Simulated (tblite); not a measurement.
# Geometry relaxation, with input and output: C₃H₁₃OPSi₂ (part 3 of 3)

The same run, continued: C₃H₁₃OPSi₂, SMILES CC[Si@@]([SiH3])(P)OC; GFN2-xTB geometry optimisation, gas phase (tblite 0.8.0). It belongs to a series of runs on one base structure; here: constitutional isomer.

Geometry of the input (Å):
```
C  1.3620  -2.1435  0.0332
C  1.2736  -0.6205  -0.1135
Si -0.3151  0.2036  0.4038
Si -2.0712  -0.5654  -0.9396
P  -0.7316  -0.2616  2.5568
O  -0.2365  1.8754  0.3455
C  0.3474  2.5185  -0.7838
H  0.6056  -2.6365  -0.5776
H  1.2157  -2.4640  1.0725
H  2.3326  -2.4980  -0.2862
H  1.4855  -0.3673  -1.1499
H  2.0871  -0.1894  0.4898
H  -1.8163  -0.1920  -2.3371
H  -2.1554  -2.0566  -0.8536
H  -3.3712  0.0286  -0.5059
H  -1.7818  0.6732  2.7419
H  0.2690  0.5827  3.0989
H  0.2591  3.5916  -0.6375
H  -0.1802  2.2578  -1.6987
H  1.4164  2.2739  -0.8620
```

**Trajectory as extended XYZ, continued**
```
20
Properties=species:S:1:pos:R:3:forces:R:3 step=135 energy=-629.02433
C     1.3255   -2.1970    0.1055    0.0040  -0.0170   0.0010
C     1.4184   -0.7018   -0.1729    0.0050  -0.0130  -0.0090
Si   -0.1585    0.2282    0.4235    0.0800   0.0120   0.0020
Si   -1.9876   -0.4319   -0.8662    0.0460   0.0100  -0.0740
P    -0.2240   -0.0099    2.6641   -0.0770   0.0380  -0.0040
O     0.0755    1.8506    0.3487   -0.0140   0.0480  -0.0350
C     0.2841    2.6283   -0.7936    0.0340  -0.0350   0.0270
H     0.5614   -2.6562   -0.5192   -0.0260   0.0050   0.0450
H     1.0668   -2.3664    1.1513   -0.0070   0.0070  -0.0180
H     2.2709   -2.6979   -0.0933    0.0140   0.0110  -0.0190
H     1.5733   -0.5433   -1.2433   -0.0140  -0.0150   0.0050
H     2.3050   -0.3028    0.3266   -0.0460   0.0250   0.0490
H    -1.6139   -0.4646   -2.2877   -0.0240  -0.0120  -0.0190
H    -2.4962   -1.7662   -0.5401    0.0060   0.0080   0.0300
H    -3.1212    0.4923   -0.7794   -0.0560   0.0210   0.0100
H    -1.3985   -0.7484    2.6633    0.0730   0.0000   0.0010
H    -0.9069    1.1750    2.8797    0.0230  -0.0660  -0.0060
H     0.4643    3.6563   -0.4738   -0.0050  -0.0550  -0.0080
H    -0.5949    2.6013   -1.4445    0.0340  -0.0170   0.0170
H     1.1515    2.2651   -1.3519   -0.0500   0.0450   0.0040
20
Properties=species:S:1:pos:R:3:forces:R:3 step=143 energy=-629.03809
C     1.3143   -2.1691    0.1215   -0.0770   0.0120   0.0380
C     1.4178   -0.6739   -0.1622    0.0260  -0.0860  -0.0250
Si   -0.1561    0.2816    0.4036    0.0430  -0.0860  -0.0170
Si   -2.0067   -0.4061   -0.8407    0.0280  -0.0630  -0.0230
P    -0.2310    0.0269    2.6340   -0.2600  -0.0350   0.0760
O     0.0761    1.9032    0.3265    0.0450  -0.0120  -0.1130
C     0.3400    2.6474   -0.8268    0.0200  -0.0130   0.0250
H     0.4869   -2.6068   -0.4349    0.0290  -0.0080  -0.0400
H     1.1183   -2.3310    1.1806    0.0520  -0.0070   0.0420
H     2.2310   -2.6958   -0.1481   -0.0780   0.0760   0.0290
H     1.5932   -0.5396   -1.2326    0.0210   0.0770   0.0270
H     2.2908   -0.2762    0.3637   -0.0190   0.0050  -0.0590
H    -1.6564   -0.5566   -2.2630   -0.0680  -0.0160   0.0410
H    -2.5413   -1.6903   -0.3677    0.0490   0.0290  -0.0520
H    -3.1324    0.5284   -0.7781   -0.0410   0.0650  -0.0380
H    -1.1795   -0.9965    2.5867    0.1800   0.1590   0.0040
H    -1.2078    0.9970    2.8175    0.0860  -0.1010   0.0080
H     0.5659    3.6671   -0.5234   -0.0070   0.0840   0.0460
H    -0.5282    2.6556   -1.4917    0.0200  -0.0460   0.0200
H     1.1999    2.2453   -1.3681   -0.0500  -0.0330   0.0110
20
Properties=species:S:1:pos:R:3:forces:R:3 step=151 energy=-629.04780
C     1.2937   -2.1610    0.1429    0.0020   0.0210  -0.0120
C     1.4240   -0.6748   -0.1647   -0.0160   0.0180   0.0000
Si   -0.1457    0.2891    0.3874   -0.0330   0.0050  -0.0040
Si   -2.0153   -0.4022   -0.8375    0.0080   0.0090   0.0080
P    -0.2311    0.0371    2.6228   -0.0170   0.0040   0.0010
O     0.0962    1.9071    0.3015    0.0010  -0.0070   0.0080
C     0.3603    2.6692   -0.8369    0.0060  -0.0010   0.0160
H     0.4633   -2.5916   -0.4132   -0.0040  -0.0330   0.0060
H     1.1047   -2.3041    1.2067    0.0010  -0.0010  -0.0080
H     2.2009   -2.7014   -0.1190    0.0120  -0.0040  -0.0030
H     1.6071   -0.5384   -1.2334   -0.0040  -0.0240   0.0070
H     2.2985   -0.2779    0.3571   -0.0030   0.0010  -0.0030
H    -1.7162   -0.5977   -2.2627   -0.0060  -0.0070  -0.0010
H    -2.5362   -1.6750   -0.3269    0.0050  -0.0040  -0.0230
H    -3.1394    0.5414   -0.7895    0.0150   0.0160  -0.0070
H    -1.0759   -1.0578    2.5508    0.0350   0.0130   0.0190
H    -1.2878    0.9081    2.8107   -0.0010  -0.0010  -0.0100
H     0.5704    3.6885   -0.5136    0.0010   0.0130  -0.0080
H    -0.5021    2.6748   -1.5094    0.0070  -0.0250   0.0180
H     1.2253    2.2773   -1.3761   -0.0090   0.0050  -0.0020
20
Properties=species:S:1:pos:R:3:forces:R:3 step=159 energy=-629.05002
C     1.2894   -2.1718    0.1492   -0.0010   0.0210   0.0010
C     1.4202   -0.6882   -0.1695    0.0020   0.0180   0.0060
Si   -0.1417    0.2893    0.3816   -0.0020   0.0000  -0.0010
Si   -2.0088   -0.3904   -0.8492    0.0150   0.0040   0.0060
P    -0.2229    0.0508    2.6182   -0.0150   0.0170   0.0180
O     0.1182    1.9058    0.3078   -0.0110  -0.0050  -0.0090
C     0.3482    2.6780   -0.8314    0.0070  -0.0300   0.0100
H     0.4585   -2.6146   -0.3970    0.0040   0.0000  -0.0080
H     1.1035   -2.3001    1.2149    0.0060  -0.0280   0.0090
H     2.1986   -2.7112   -0.1089   -0.0010  -0.0140   0.0040
H     1.6133   -0.5594   -1.2373   -0.0280  -0.0120   0.0060
H     2.2932   -0.2936    0.3565    0.0130   0.0140  -0.0100
H    -1.7166   -0.5973   -2.2732    0.0070   0.0180  -0.0220
H    -2.5297   -1.6661   -0.3489   -0.0220  -0.0020   0.0040
H    -3.1182    0.5694   -0.7967   -0.0050   0.0000  -0.0110
H    -1.0456   -1.0613    2.5670    0.0260   0.0110   0.0000
H    -1.2958    0.9042    2.8010    0.0090  -0.0120  -0.0120
H     0.5476    3.7009   -0.5104   -0.0160  -0.0180  -0.0090
H    -0.5255    2.6654   -1.4892    0.0060   0.0050   0.0200
H     1.2090    2.3008   -1.3877    0.0070   0.0120  -0.0020
20
Properties=species:S:1:pos:R:3:forces:R:3 step=167 energy=-629.05302
C     1.2895   -2.1936    0.1703   -0.0070   0.0080   0.0110
C     1.4281   -0.7137   -0.1626    0.0090  -0.0090  -0.0110
Si   -0.1222    0.2789    0.3843   -0.0380   0.0010  -0.0100
Si   -1.9871   -0.3651   -0.8742   -0.0020   0.0210   0.0250
P    -0.2084    0.0805    2.6224   -0.0170   0.0140   0.0250
O     0.1573    1.8910    0.3109   -0.0090   0.0040   0.0050
C     0.3166    2.6795   -0.8275   -0.0100   0.0000   0.0060
H     0.4392   -2.6265   -0.3538    0.0160  -0.0130  -0.0190
H     1.1244   -2.3182    1.2397    0.0080   0.0030   0.0190
H     2.1844   -2.7500   -0.1030   -0.0070   0.0140  -0.0090
H     1.6024   -0.5977   -1.2345    0.0050  -0.0170  -0.0170
H     2.3098   -0.3134    0.3437    0.0110  -0.0150  -0.0010
H    -1.6944   -0.5573   -2.3011    0.0210   0.0050   0.0040
H    -2.5489   -1.6300   -0.3880   -0.0080   0.0130  -0.0100
H    -3.0710    0.6253   -0.8248   -0.0020  -0.0110  -0.0040
H    -0.9834   -1.0657    2.5936    0.0130   0.0110  -0.0010
H    -1.3161    0.8958    2.7744    0.0100  -0.0230   0.0000
H     0.4889    3.7058   -0.5031    0.0050   0.0030  -0.0060
H    -0.5831    2.6433   -1.4478    0.0090  -0.0040  -0.0150
H     1.1685    2.3418   -1.4221   -0.0050  -0.0030   0.0080
20
Properties=species:S:1:pos:R:3:forces:R:3 step=175 energy=-629.05556
C     1.2859   -2.1905    0.1810    0.0060  -0.0270  -0.0040
C     1.4129   -0.7132   -0.1683    0.0230  -0.0360   0.0000
Si   -0.1263    0.2902    0.3935   -0.0260  -0.0080   0.0010
Si   -1.9869   -0.3478   -0.8744   -0.0250   0.0460   0.0520
P    -0.2175    0.1133    2.6344    0.0020   0.0110  -0.0130
O     0.1598    1.9009    0.3135   -0.0080  -0.0030  -0.0020
C     0.3285    2.6772   -0.8315   -0.0080   0.0120  -0.0040
H     0.4338   -2.6364   -0.3297   -0.0040   0.0080   0.0110
H     1.1429   -2.3118    1.2546   -0.0040   0.0160  -0.0190
H     2.1801   -2.7406   -0.1065    0.0050   0.0010   0.0030
H     1.5665   -0.6126   -1.2454   -0.0050   0.0030  -0.0050
H     2.3079   -0.3139    0.3137    0.0090   0.0210   0.0090
H    -1.6839   -0.5559   -2.2961    0.0200  -0.0030  -0.0060
H    -2.5800   -1.5920   -0.3770    0.0020  -0.0320  -0.0090
H    -3.0641    0.6498   -0.8398    0.0010   0.0160  -0.0160
H    -0.8820   -1.0988    2.6114    0.0050  -0.0140  -0.0040
H    -1.4008    0.8182    2.7598    0.0000   0.0060   0.0070
H     0.4887    3.7095   -0.5197    0.0030  -0.0060   0.0040
H    -0.5605    2.6264   -1.4655   -0.0130  -0.0040  -0.0120
H     1.1900    2.3386   -1.4107    0.0150  -0.0080   0.0070
20
Properties=species:S:1:pos:R:3:forces:R:3 step=183 energy=-629.05720
C     1.2918   -2.1868    0.1811   -0.0030  -0.0010   0.0010
C     1.4020   -0.7087   -0.1699   -0.0020   0.0010   0.0000
Si   -0.1398    0.2909    0.4014   -0.0040   0.0010  -0.0020
Si   -2.0047   -0.3351   -0.8647    0.0020   0.0050   0.0030
P    -0.2280    0.1367    2.6424    0.0080  -0.0050   0.0010
O     0.1450    1.9016    0.3126   -0.0020   0.0000  -0.0030
C     0.3423    2.6658   -0.8362    0.0010  -0.0010  -0.0040
H     0.4310   -2.6356   -0.3114   -0.0010  -0.0040   0.0020
H     1.1704   -2.3071    1.2568   -0.0010   0.0010   0.0000
H     2.1831   -2.7321   -0.1244    0.0000   0.0050   0.0040
H     1.5399   -0.6078   -1.2492    0.0030   0.0040   0.0000
H     2.2985   -0.2977    0.3008   -0.0020   0.0010   0.0000
H    -1.6729   -0.5544   -2.2795    0.0000   0.0040  -0.0020
H    -2.6085   -1.5803   -0.3799   -0.0030   0.0020   0.0010
H    -3.0712    0.6749   -0.8578    0.0060  -0.0030  -0.0030
H    -0.8170   -1.1142    2.6307   -0.0010  -0.0030   0.0000
H    -1.4520    0.7716    2.7557    0.0020  -0.0010   0.0040
H     0.4995    3.7004   -0.5307   -0.0030  -0.0030   0.0000
H    -0.5315    2.6108   -1.4912   -0.0010  -0.0030  -0.0020
H     1.2172    2.3176   -1.3897    0.0020   0.0000   0.0020
```

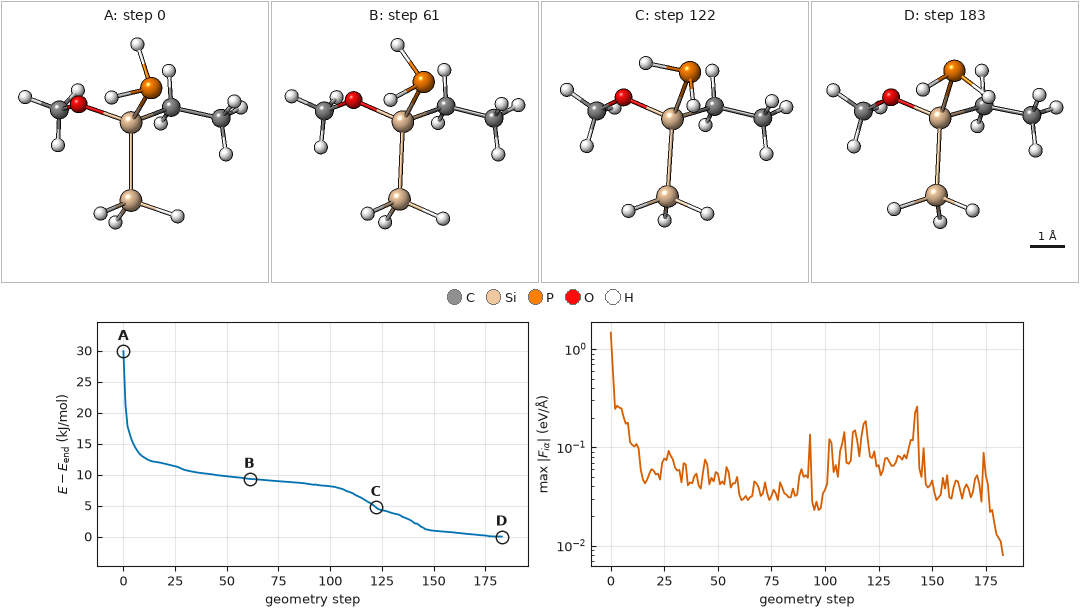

Frames of the relaxation (ball-and-stick view, seen at a tilt) above the curves, on which the letters mark them (steps are counted from 0).

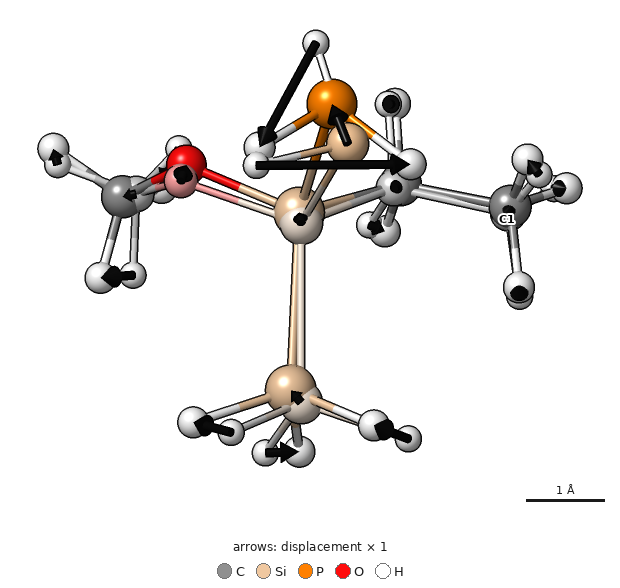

Start (faint) and end (solid) with the displacements as black arrows, at true length (ball-and-stick view, seen at a tilt). The two geometries are laid on each other by the best rigid fit. After 183 geometry steps the energy has fallen by 29.9 kJ/mol. The largest force component goes from 1.5 to 0.008 eV/Å. H16 moves most after the best rigid fit: 2.07 Å. By element the largest moves are H 2.07 Å, P 0.64 Å, O 0.33 Å, Si 0.21 Å, C 0.18 Å. Distances before and after: C2–Si3 1.863 → 1.924 Å, Si3–O6 1.675 → 1.638 Å, P5–H16 1.418 → 1.383 Å, O6–C7 1.425 → 1.394 Å. Among the angles that change: Si4–Si3–P5 110.1° → 119.3°, Si3–O6–C7 119.8° → 127.5°, P5–Si3–O6 104.4° → 97.4°. (Atoms are counted from 1 in the order of the input.)

The GFN2-xTB geometry optimisation behind this (20 atoms in its input) took 4.8 s on one thread of AMD EPYC, with a peak memory of 0.18 GiB. The host was shared with other jobs.
